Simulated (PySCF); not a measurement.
Geometry relaxation of CH5GaO

CH5GaO, computed with PBE0-D3(BJ)/def2-SVP geometry optimisation, gas phase (PySCF 2.14.0).

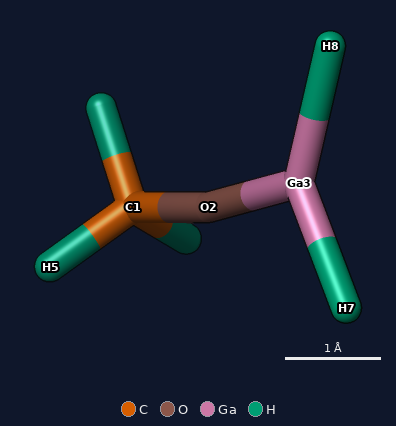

*The structure as given in the input (stick view, seen at a tilt; atoms are numbered from 1 in the order of the input). Sticks mark near contacts.*

Bond lengths as drawn: C–H 1.08 to 1.11 Å, C–O 1.39 Å, Ga–H 1.56 to 1.57 Å and Ga–O 1.68 Å.

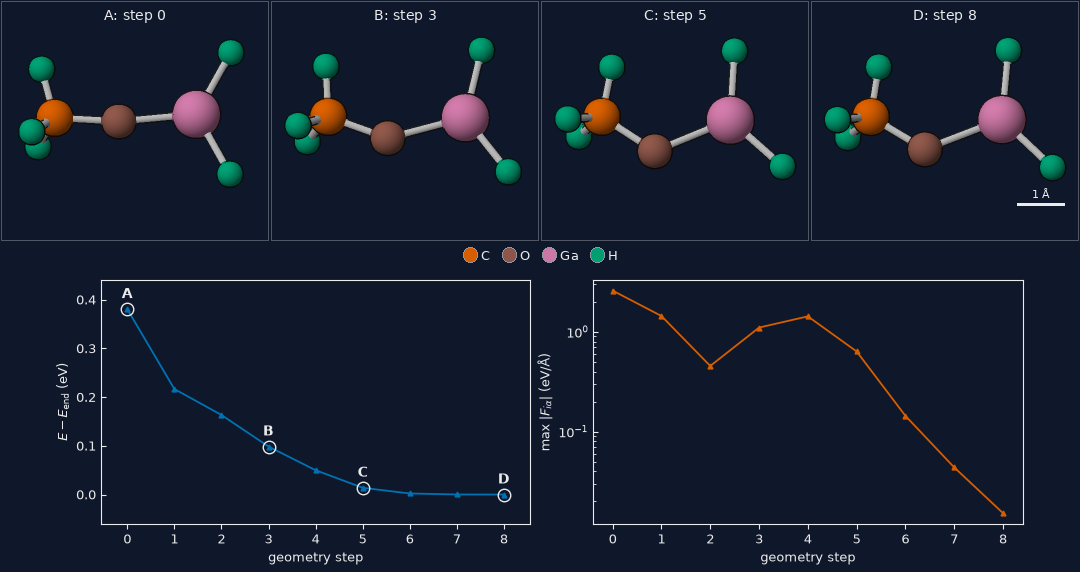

*Frames of the relaxation (ball-and-stick view, seen at a tilt) above the curves, on which the letters mark them (steps are counted from 0).*

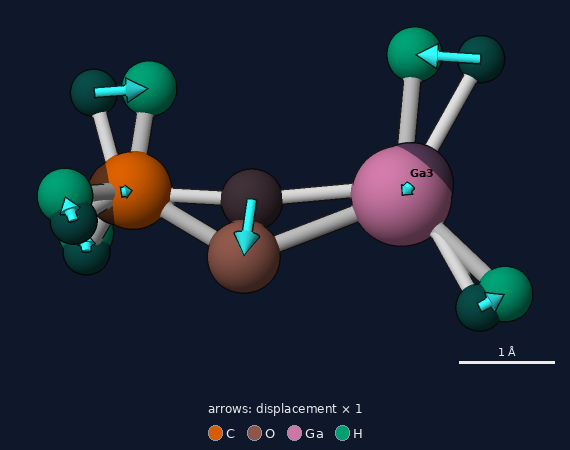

*Start (faint) and end (solid) with the displacements as teal arrows, at true length (ball-and-stick view, seen at a tilt). The two geometries are laid on each other by the best rigid fit.*

Over 8 geometry steps the energy falls by 0.380 eV. The largest force component goes from 2.6 to 0.015 eV/Å. The atom that moves furthest after the best rigid fit is H8 (0.70 Å). Largest moves by element: H 0.70 Å, O 0.64 Å, Ga 0.15 Å, C 0.13 Å. Among the contacts that change: O2–Ga3 1.681 → 1.783 Å, C1–H5 1.080 → 1.105 Å, C1–H6 1.093 → 1.106 Å, C1–O2 1.389 → 1.394 Å. Among the angles that change: C1–O2–Ga3 171.1° → 126.0°, O2–Ga3–H8 122.5° → 116.1°, H7–Ga3–H8 124.1° → 130.3°. (Atoms are counted from 1 in the order of the input.)

The input and output of the run follow.

Input:
```
{"job": {"xc": "PBE0", "basis": "def2-SVP", "d3": "d3bj", "grid": 1, "shake": 0.01, "kind": "geom"}, "charge": 0, "multiplicity": 1}
C     -1.326930    -0.214650    -0.181440
O      0.048080    -0.122430    -0.004780
Ga     1.672950     0.247040     0.217000
H     -1.770200     0.798960    -0.080140
H     -1.780570    -0.870560     0.547290
H     -1.568630    -0.570090    -1.186500
H      2.585980    -1.010600     0.304060
H      2.194450     1.723200     0.332040
```

The first line tells a small driver script what to run in PySCF; the rest is the geometry in Å.

Launch command:
```bash
OMP_NUM_THREADS=1 python <driver script> task.json out
```

Log:
```
step   0  E = -2040.45347851  max force = 0.050321
step   1  E = -2040.45950100  max force = 0.028013
step   2  E = -2040.46145840  max force = 0.008858
step   3  E = -2040.46383919  max force = 0.021457
step   4  E = -2040.46562422  max force = 0.027804
step   5  E = -2040.46694985  max force = 0.012378
step   6  E = -2040.46737983  max force = 0.002804
step   7  E = -2040.46745541  max force = 0.000853
step   8  E = -2040.46746155  max force = 0.000298
optimisation converged
```

Trajectory as extended XYZ (Å, eV, eV/Å), 9 frames, from step=0 to step=8:
```
8
Properties=species:S:1:pos:R:3:forces:R:3 step=0 energy=-55523.56726
C    -1.3269   -0.2147   -0.1814    0.9389   1.4763  -0.2017
O     0.0481   -0.1224   -0.0048   -2.5876  -0.9138  -0.3578
Ga    1.6729    0.2470    0.2170    2.3022   0.5410   0.3364
H    -1.7702    0.7990   -0.0801   -0.2356  -0.2424   0.0202
H    -1.7806   -0.8706    0.5473   -0.2993  -0.5239   0.5289
H    -1.5686   -0.5701   -1.1865   -0.0698  -0.2406  -0.3019
H     2.5860   -1.0106    0.3041    0.1251  -0.1450   0.0066
H     2.1944    1.7232    0.3320   -0.1737   0.0484  -0.0307
8
Properties=species:S:1:pos:R:3:forces:R:3 step=1 energy=-55523.73114
C    -1.3280   -0.1453   -0.1824   -0.2558  -0.0129   0.0346
O     0.0205   -0.2938   -0.0156    1.4405  -0.2390   0.1580
Ga    1.7448    0.1688    0.2216   -0.9313  -0.0189  -0.1150
H    -1.6814    0.8947   -0.0533   -0.0467   0.0750   0.0142
H    -1.8731   -0.7855    0.5456   -0.0086   0.1657  -0.1164
H    -1.6350   -0.4804   -1.1938   -0.0371   0.0598   0.0495
H     2.6928   -1.0698    0.3101   -0.0806   0.0140  -0.0138
H     2.1139    1.6918    0.3153   -0.0804  -0.0438  -0.0111
8
Properties=species:S:1:pos:R:3:forces:R:3 step=2 energy=-55523.78440
C    -1.3070   -0.1491   -0.1784   -0.0742   0.2516  -0.0165
O     0.0441   -0.3447   -0.0131    0.3303  -0.4555   0.0324
Ga    1.7261    0.1619    0.2191   -0.3346   0.1162  -0.0344
H    -1.6228    0.9052   -0.0447    0.0104  -0.0041   0.0010
H    -1.8851   -0.7623    0.5401    0.0506   0.0427   0.0140
H    -1.6318   -0.4635   -1.1892    0.0314   0.0317   0.0056
H     2.6891   -1.0595    0.3080    0.0059  -0.0012  -0.0026
H     2.0419    1.6927    0.3059   -0.0198   0.0186   0.0005
8
Properties=species:S:1:pos:R:3:forces:R:3 step=3 energy=-55523.84919
C    -1.2607   -0.1447   -0.1720    0.1056   0.3634  -0.0609
O     0.0666   -0.5023   -0.0147   -1.1034  -0.8487  -0.1593
Ga    1.6648    0.1202    0.2104    0.8665   0.5586   0.1309
H    -1.4509    0.9393   -0.0228    0.0436  -0.0699  -0.0122
H    -1.8983   -0.6918    0.5393   -0.0342  -0.0689   0.1304
H    -1.6190   -0.4056   -1.1836    0.0154   0.0055  -0.0474
H     2.7289   -1.0092    0.3113    0.0511  -0.0071   0.0021
H     1.8231    1.6745    0.2798    0.0555   0.0672   0.0165
8
Properties=species:S:1:pos:R:3:forces:R:3 step=4 energy=-55523.89776
C    -1.2177   -0.1411   -0.1650    0.1575   0.1863  -0.1005
O     0.0671   -0.6575   -0.0191   -1.4297  -0.7360  -0.1826
Ga    1.6087    0.0908    0.2006    1.1768   0.6471   0.1771
H    -1.2775    0.9560   -0.0029    0.0334  -0.0855  -0.0079
H    -1.9101   -0.6212    0.5410   -0.0619  -0.0678   0.1665
H    -1.6056   -0.3486   -1.1769   -0.0010   0.0136  -0.0703
H     2.7538   -0.9535    0.3110    0.0889   0.0072   0.0051
H     1.6356    1.6555    0.2591    0.0361   0.0351   0.0126
8
Properties=species:S:1:pos:R:3:forces:R:3 step=5 energy=-55523.93383
C    -1.1841   -0.1347   -0.1616    0.0479  -0.1451  -0.0656
O     0.0396   -0.8029   -0.0289   -0.6365  -0.0583  -0.0695
Ga    1.5640    0.0527    0.1918    0.5985   0.2178   0.0922
H    -1.1101    0.9578    0.0128   -0.0217  -0.0384  -0.0090
H    -1.9208   -0.5426    0.5492   -0.0339  -0.0002   0.0951
H    -1.6026   -0.2854   -1.1725    0.0100   0.0219  -0.0436
H     2.8032   -0.8800    0.3144    0.0305  -0.0078  -0.0037
H     1.4653    1.6158    0.2425    0.0052   0.0100   0.0041
8
Properties=species:S:1:pos:R:3:forces:R:3 step=6 energy=-55523.94553
C    -1.2205   -0.1419   -0.1693    0.1442   0.0104   0.0460
O     0.0358   -0.7347   -0.0293   -0.0357  -0.0285  -0.0235
Ga    1.6120    0.0725    0.1996   -0.0987   0.0175  -0.0042
H    -1.2078    0.9527   -0.0024   -0.0194   0.0303  -0.0085
H    -1.9337   -0.5788    0.5537    0.0247   0.0018  -0.0143
H    -1.6306   -0.3175   -1.1812    0.0254  -0.0175   0.0124
H     2.8149   -0.9111    0.3157   -0.0348  -0.0065  -0.0108
H     1.5842    1.6393    0.2608   -0.0056  -0.0075   0.0027
8
Properties=species:S:1:pos:R:3:forces:R:3 step=7 energy=-55523.94759
C    -1.2101   -0.1403   -0.1671    0.0439  -0.0150   0.0057
O     0.0356   -0.7520   -0.0296   -0.0208   0.0083  -0.0054
Ga    1.6004    0.0721    0.1979    0.0002   0.0004   0.0090
H    -1.1856    0.9551   -0.0018   -0.0037   0.0085  -0.0049
H    -1.9275   -0.5692    0.5554   -0.0062   0.0082  -0.0005
H    -1.6209   -0.3129   -1.1788   -0.0074  -0.0033   0.0009
H     2.8028   -0.9102    0.3119    0.0027   0.0004  -0.0063
H     1.5597    1.6380    0.2597   -0.0087  -0.0076   0.0015
8
Properties=species:S:1:pos:R:3:forces:R:3 step=8 energy=-55523.94776
C    -1.2070   -0.1390   -0.1669    0.0088  -0.0153   0.0000
O     0.0344   -0.7587   -0.0303   -0.0114   0.0089  -0.0047
Ga    1.5977    0.0678    0.1978    0.0145  -0.0001   0.0098
H    -1.1761    0.9568   -0.0036    0.0018   0.0008  -0.0049
H    -1.9267   -0.5620    0.5568   -0.0054   0.0081   0.0053
H    -1.6215   -0.3108   -1.1773   -0.0016  -0.0022  -0.0016
H     2.8069   -0.9064    0.3106   -0.0024  -0.0030  -0.0062
H     1.5469    1.6327    0.2605   -0.0044   0.0028   0.0024
```

Key numbers:

| quantity | value |
| --- | --- |
| outcome | converged |
| total energy | −2040.467462 hartree |
| dipole moment | 1.12 D |
| point group | C1 |
| hardware | 1 CPU thread, shared host |
| wall time | 21 s |
| peak memory | 0.36 GiB |

Hardware: one thread of Arm Neoverse V1. The machine was shared with other jobs.
